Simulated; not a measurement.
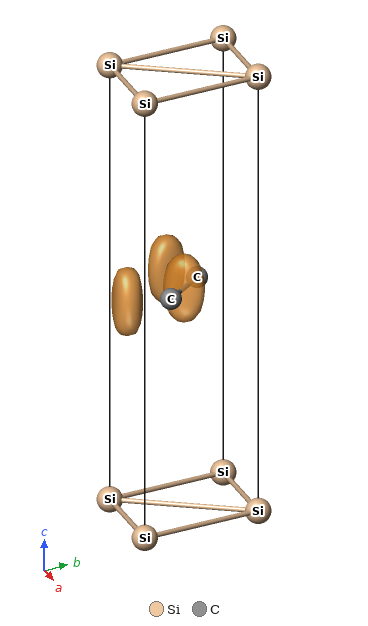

Figure. SiC$_{2}$. Isosurface of the ELF at 0.85 (orange), seen slightly off an axis. Core shells and regions of very low density are left out. Sticks mark near contacts.

Space group P6/mmm; a generated structure, not necessarily the stable one.

Computed with an electronic-structure code, Kohn-Sham DFT of a periodic cell, HSE06 form with a typed share of exact exchange, built-in PAW.

Core electrons are frozen (PAW), and the valence fields are smoothed inside the atomic spheres.

```yaml
crystal:
  lattice:
    - [2.46491, 0.00000, 0.00000]
    - [-1.23245, 2.13467, 0.00000]
    - [0.00000, 0.00000, 7.12745]
  atoms:
    - { symbol: Si, position: [0.00000, 0.00000, 0.00000] }
    - { symbol: C, position: [0.33333, 0.66667, 0.50000] }
    - { symbol: C, position: [0.66667, 0.33333, 0.50000] }
```

Q: Describe the localisation domains.

A: At this value the surface marks out three regions between bonded C–C atoms, counted in one cell of 3 atoms. Regions shared between cells count once.

Values along some short contacts:
C–C (1.42 Å): the ELF peaks at about 0.95 between the atoms. Si–Si (2.46 Å): the ELF peaks at about 0.70 between the atoms.

The run behind this (3 atoms in its input) took 10 s on one NVIDIA H100 GPU, with 2 threads of AMD EPYC 7R13 (Zen 3). The host was shared, so the time is rough. The program was a development build.
